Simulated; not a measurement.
## Run report: ErH3, single-point calculation

- system: ErH3 (4 atoms in the cell)
- method: DFT PBE, scalar-relativistic, plane waves, PAW, no spin polarisation

The structure was built on a prototype by a generator; it need not be a known phase. It belongs to a series of runs on one base structure; here: no spin polarisation.

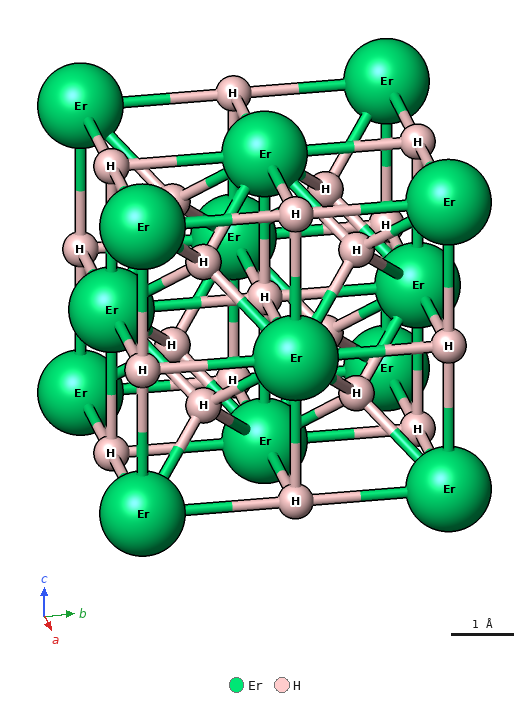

**Figure 1.** The structure (ball-and-stick view of the cell 4 times as large as that of the calculation, set on its symmetry axes, seen at an oblique angle). An atom can appear more than once, as a periodic image.

**The input**
```yaml
crystal:
  lattice:
    - [0.0, 2.5574085523, 2.5574085523]
    - [2.5574085523, 0.0, 2.5574085523]
    - [2.5574085523, 2.5574085523, 0.0]
  atoms:
    - { symbol: Er, position: [0.0, 0.0, 0.0] }
    - { symbol: H, position: [0.5, 0.5, 0.5] }
    - { symbol: H, position: [0.25, 0.25, 0.25] }
    - { symbol: H, position: [0.75, 0.75, 0.75] }
basis:
  ecutwfc: 420
  ecutrho_ratio: 4
kpoints:
  mp_grid: { grid: [10, 10, 10] }
hamiltonian:
  xc: pbe
scf:
  occupations: { method: gaussian, width: 0.05 }
output:
  forces: true
  stress: true
  eigenvalues: true
```

Command:
```bash
dft run input.yaml --threads 2 --pin off --max-ram 2662MiB --backend cpu --events-out ev --progress --plain --runs-dir out
```

**Log**
```
Engine: dft, aarch64-unknown-linux-gnu
Pseudopotentials: kind: paw
Pseudopotential: Er, paw, valence charge 22, recommended cutoff 420 eV (normal), Er.paw
Pseudopotential: H, paw, valence charge 1, recommended cutoff 420 eV (normal), H.paw
Functional definition: PBE
  parameter kappa = 0.804
  parameter beta = 0.06672455060314922
  exchange = pbe_x(kappa = kappa, mu = beta*pi^2/3)
  correlation = pbe_c(beta = beta)
Crystal: 4 atoms, lattice volume = 33.453 Å³
Basis set: ecut = 420 eV, 645 PW (Γ), exchange–correlation on 50×50×50 points (8 copies of the dense FFT grid, shifted against one another)
Bands: 17, of which v1, the nominal top of the filled ones, is band 13 counted from 1 (12 counted from 0)
Symmetry: 48 space group operations
Space group: Fm-3m (ITA 225), of the structure as read, at distance tolerance 3.2e-5 Å
k-points: 47 of 1000
Non-local potential: Er, projectors of the file, l = 0: 3, l = 1: 2, l = 2: 2, l = 3: 3
Non-local potential: H, projectors of the file, l = 0: 2, l = 1: 1
PAW form: soft (Blöchl's): semilocal exchange-correlation on the pseudo side does not see the compensation charge
PAW one-centre angular grid: Er, 590 points (default); XC on 64 Gauss nodes
PAW one-centre angular grid: H, 110 points (default); XC on 64 Gauss nodes
Initial density: superposition of atomic densities (neutral atoms: chi_scale 0, normalization atom), corrected by the library's trained network
Initial wavefunctions: pseudopotential atomic-orbital guess
Functional: x = pbe(κ = 0.804, μ = 0.2195149727645171), c = pbe(β = 0.06672455060314922)
SCF iter   1: F=—  HF=-12135.206584 eV  |F-HF|=—  |Δ(HF+E_count)|=         —  Δρ=2.28e-2  dr2=1.32e-1  ethr=1.77e-3  ⟨swp⟩=5.7  Hψ=3899  notcnv=0
preconditioner: auto → Kerker (q_TF=auto, 2.599 Å⁻¹)  [metal: Δε(μ)=0.007 eV  Ē_g=10.398 eV  σ=0.050 eV  W_gap=0.08  n_scr=14 (ndim 8)  ℏωp=30.8 eV  f_vac=0.000  D(μ)=27.12/eV (n_scr^D=964)]
SCF iter   2: F=—  HF=-12135.211506 eV  |F-HF|=—  |Δ(HF+E_count)|=   4.92e-3  Δρ=1.49e-2  dr2=4.42e-2  ethr=5.29e-4  ⟨swp⟩=1.9  Hψ=1347  notcnv=0  defer=3
SCF iter   3: F=—  HF=-12135.267156 eV  |F-HF|=—  |Δ(HF+E_count)|=   5.56e-2  Δρ=2.17e-2  dr2=2.47e-2  ethr=1.77e-4  ⟨swp⟩=2.1  Hψ=1247  notcnv=0  defer=5  recentre
SCF iter   4: F=—  HF=-12135.212063 eV  |F-HF|=—  |Δ(HF+E_count)|=   5.51e-2  Δρ=1.70e-3  dr2=5.40e-4  ethr=9.86e-5  ⟨swp⟩=1.7  Hψ=841  notcnv=0  defer=5
SCF iter   5: F=—  HF=-12135.211860 eV  |F-HF|=—  |Δ(HF+E_count)|=   2.03e-4  Δρ=5.30e-4  dr2=1.02e-4  ethr=2.16e-6  ⟨swp⟩=2.5  Hψ=1585  notcnv=0  defer=5
SCF iter   6: F=—  HF=-12135.211937 eV  |F-HF|=—  |Δ(HF+E_count)|=   7.75e-5  Δρ=6.32e-4  dr2=2.51e-5  ethr=4.06e-7  ⟨swp⟩=2.0  Hψ=1395  notcnv=0  defer=5
SCF iter   7: F=—  HF=-12135.211906 eV  |F-HF|=—  |Δ(HF+E_count)|=   3.16e-5  Δρ=5.78e-5  dr2=8.78e-7  ethr=1.00e-7  ⟨swp⟩=2.2  Hψ=1119  notcnv=0  defer=5
SCF iter   8: F=—  HF=-12135.211886 eV  |F-HF|=—  |Δ(HF+E_count)|=   1.95e-5  Δρ=5.70e-5  dr2=3.00e-7  ethr=3.51e-9  ⟨swp⟩=2.5  Hψ=1408  notcnv=0  defer=5
SCF iter   9: F=—  HF=-12135.211886 eV  |F-HF|=—  |Δ(HF+E_count)|=   2.57e-7  Δρ=1.30e-5  dr2=2.26e-8  ethr=4.00e-10  ⟨swp⟩=5.8  Hψ=4182  notcnv=0
SCF iter  10: F=-12135.211886 eV  HF=-12135.211886 eV  |F-HF|=5.68e-10  |Δ(HF+E_count)|=   1.51e-8  Δρ=1.32e-6  dr2=4.73e-10  ethr=9.02e-11  ⟨swp⟩=5.1  Hψ=3025  notcnv=0
SCF 1 converged in 10 iterations: F = -12135.211886 eV  dr2 = 4.73e-10
  greatest PAW one-centre occupation: 0.994 electrons in one spin orbital (limit 2), on the Er atom at site 0 (counted from 0), in its partial waves of l = 0
```

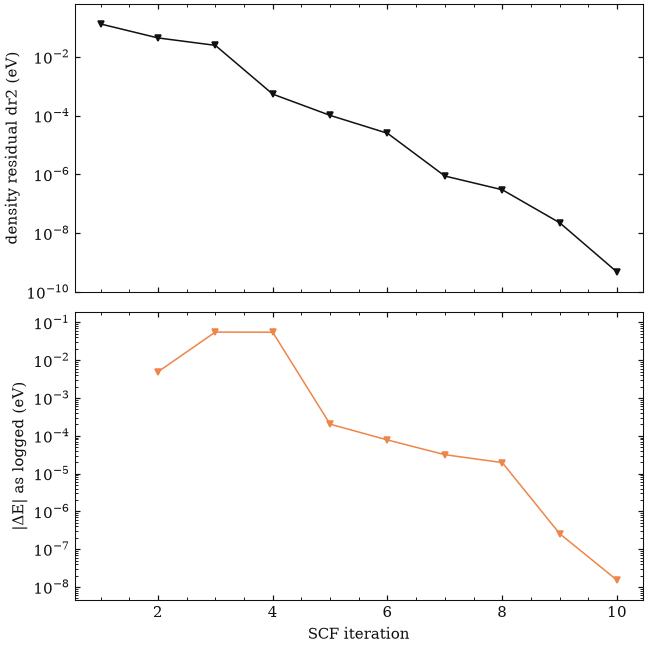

**Figure 2.** Convergence of the self-consistent field: density residual dr2 and size of the energy change against the SCF iteration. The residual falls at every step.

```
SCF converged after 10 iterations
Free energy (F): -12135.211886 eV
Harris-Foulkes:  -12135.211886 eV  (|F-HF|=5.68e-10)
Internal energy: -12135.181063 eV  (E = F + TS)
E sigma→0 (E₀):  -12135.196475 eV
Entropy (-TS):   -0.030822 eV (-7.706 meV/atom)
Fermi energy:    11.634852 eV
--- Per-component energies (eV) ---
  E_band       = 41.838358
  E_kinetic    = 422.339876
  E_local      = -4468.586924  (includes V_loc(G=0)·N_el)
  E_nonlocal   = 675.854940
  E_hartree    = 1907.161642
  E_xc         = -224.549300
  E_vxc        = -266.165254  (∫ρ·V_xc dr)
  E_paw        = -7129.964427  (= ΣΔE_a)
  E_vpaw       = -135.923297  (= ΣTr[D̂ρ^β])
  E_aug_tail   = -0.003580  (compensation charges beyond the density's cutoff)
  E_ewald      = -3317.433291
  E_smearing   = -0.030822  (= −TS)
  E_closure    = -0.000000  (closes the sum)
  Σ components = -12135.211886   (vs F -12135.211886, Δ=0.00e0)
--- Forces (eV/Å), atoms counted from 1 ---
  atom   1  Er    -0.00000000     0.00000000    -0.00000000
  atom   2  H      0.00000000    -0.00000000    -0.00000000
  atom   3  H      0.00000000     0.00000000     0.00000000
  atom   4  H      0.00000000    -0.00000000     0.00000000
  max |Σ_I F_I| component: 8.67e-19 eV/Å
--- Stress (GPa, compression-positive) ---
       -1.132646      -0.000000       0.000000
       -0.000000      -1.132646      -0.000000
        0.000000       0.000000      -1.132646
  P = ⅓ Tr σ = -1.1326 GPa (-11.326 kbar)
--- Band table (eV; the first three rows and the last of 47) ---
  k-point 0: bands = ["-35.9427", "-9.9669", "-9.9669", "-9.9669", "3.0082", "10.1348", "11.4665", "11.4665", "11.4665", "11.5685", "11.5685", "11.5685", "13.2273", "14.3124", "14.6329", "14.6329", "14.6329"]
  k-point 1: bands = ["-35.9391", "-10.0354", "-9.9742", "-9.9742", "3.2536", "9.9252", "11.4130", "11.4740", "11.4740", "11.5510", "11.5510", "11.5689", "12.5601", "14.0587", "14.7637", "14.7637", "15.8034"]
  k-point 2: bands = ["-35.9296", "-10.2085", "-9.9931", "-9.9931", "3.9312", "9.3695", "11.2266", "11.4893", "11.4893", "11.5186", "11.5186", "11.5700", "11.9545", "13.5841", "14.9514", "14.9514", "17.0707"]
  k-point 46: bands = ["-35.8922", "-10.4512", "-10.3220", "-10.1859", "7.7393", "8.0279", "8.3841", "11.3796", "11.4443", "11.4469", "11.5715", "11.5958", "11.5999", "11.6458", "15.0435", "19.6080", "19.6092"]
```

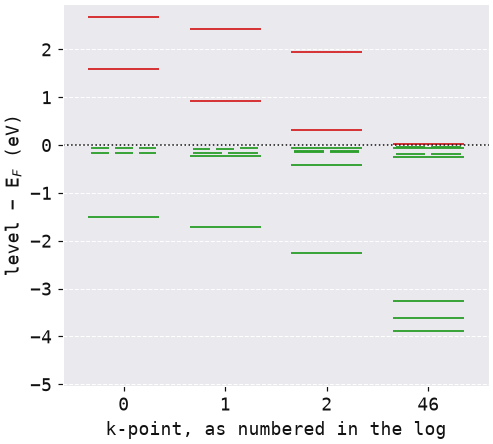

**Figure 3.** Kohn–Sham levels near the Fermi level (dotted) at the few k-points that the log prints; levels within 0.02 eV of each other stand side by side. The system is metallic on the full mesh.

**Key numbers**

```json
{"quantity": "outcome", "value": "converged"}
{"quantity": "space group (tolerance 0.01 Å)", "value": "Fm-3m (225)"}
{"quantity": "electrons treated", "value": "25"}
{"quantity": "free energy", "value": "−12135.2119 eV"}
{"quantity": "Fermi energy", "value": "11.635 eV"}
{"quantity": "gap on the k-point mesh", "value": "none (metallic)"}
{"quantity": "pressure", "value": "−1.13 GPa"}
{"quantity": "largest force (length of the vector)", "value": "under 0.001 eV/Å"}
{"quantity": "hardware", "value": "2 threads of Arm Neoverse V2, 24 GiB of memory available, shared host"}
{"quantity": "wall time", "value": "0.98 s (CPU time 1.8 s)"}
{"quantity": "peak memory", "value": "0.3 GiB"}
```

**Remarks**

The f shell of Er is treated without spin polarisation, U or localised f states, so volume, moduli and energies can differ much from those of the real material.
